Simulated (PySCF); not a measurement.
**C7H13NSi: density, localisation and related maps**

The calculation's input:

```
{"job": {"kind": "nmr", "xc": "PBE0", "basis": "pcSseg-1"}, "charge": 0, "multiplicity": 1}
C      3.643909    -0.805026    -1.000507
C      2.595288    -0.100107    -0.575415
C      2.478688     1.381457    -0.739005
C      1.484824    -0.772301     0.091523
N      0.491164    -0.136050     0.526580
Si    -0.950814    -0.563509     1.344445
C     -2.370080     0.034505     0.251944
C     -2.193344     0.536879    -0.961140
C     -3.736785    -0.090624     0.850810
H      3.698552    -1.872879    -0.867714
H      4.480775    -0.339682    -1.493397
H      2.317505     1.844504     0.232045
H      1.611420     1.615589    -1.353285
H      3.369801     1.797764    -1.200128
H      1.589040    -1.862057     0.185639
H     -1.167456    -1.985869     1.666166
H     -0.876543     0.218552     2.582750
H     -1.212239     0.624100    -1.396784
H     -3.017571     0.883473    -1.569449
H     -3.770372     0.410238     1.817287
H     -3.976948    -1.139942     1.019655
H     -4.499227     0.340371     0.203639
```

Run with:

```sh
OMP_NUM_THREADS=1 python probes_run.py task.json out
```

Geometry: GFN2-xTB.

Method: PySCF, PBE0/pcSseg-1, SCF density, gas phase, non-relativistic.

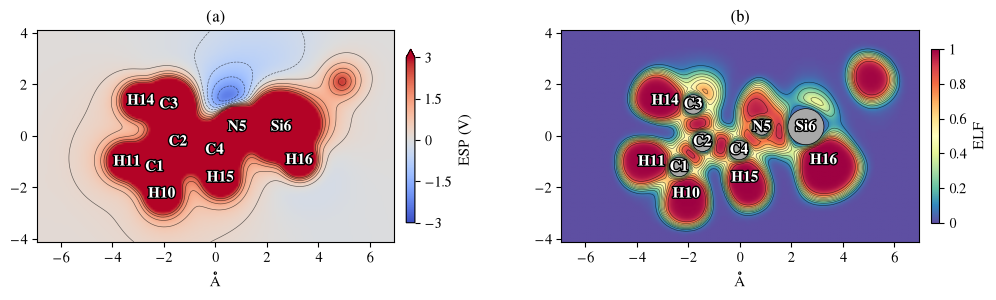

Figure 1. (a) molecular electrostatic potential; (b) ELF on the plane of atoms C2, C4 and H15. Grey discs cover the atomic cores in the ELF map.

What do the fields say about this system?

Answer.
- The plane passes through C, N, Si and H nuclei.
- C–N (1.26 Å): the ELF peaks at about 0.90 between the atoms: a multiple bond.
- C–C (1.33 Å): the ELF peaks at about 0.95 between the atoms; a multiple bond.
- Si–N (1.71 Å): the ELF peaks at about 0.90 between the atoms: a polar covalent bond.
- C–H (1.08 Å): the ELF climbs to about 1 towards the hydrogen, as it does in any bond to H: an ordinary covalent bond to hydrogen.
- C–C (1.46 Å): the ELF peaks at about 0.95 between the atoms; a covalent bond.
- The ELF also peaks beside N5, away from the bonds: lone-pair regions.
- In this plane, outside the dense part of the molecule, the potential is most negative (−2.3 V) near N5.

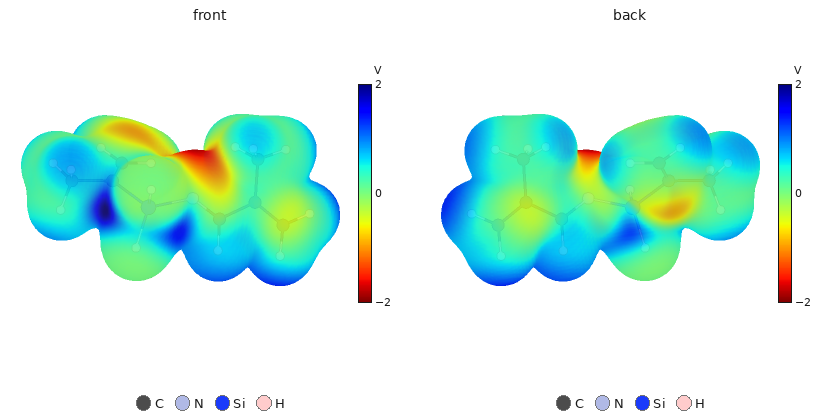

Figure 2. The molecular electrostatic potential painted on the density surface at 0.004 e/bohr³, seen from the front and from behind; red is negative and blue positive.

Which sites attract a positive test charge, and which a negative one?

Answer. A positive charge is drawn to the negative regions and a negative charge to the positive ones. The most negative region (about −1.7 V) lies over N5, the most positive (about +1.6 V) over Si6. N5 is a likely acceptor of a hydrogen bond.

Run time: the PBE0/pcSseg-1 NMR shielding run behind this (22 atoms in its input) took 2.6 min of wall time on one thread of Intel Xeon at 2.5 GHz, with a peak memory of 1.1 GiB. The host was shared with other jobs, which can slow a run.
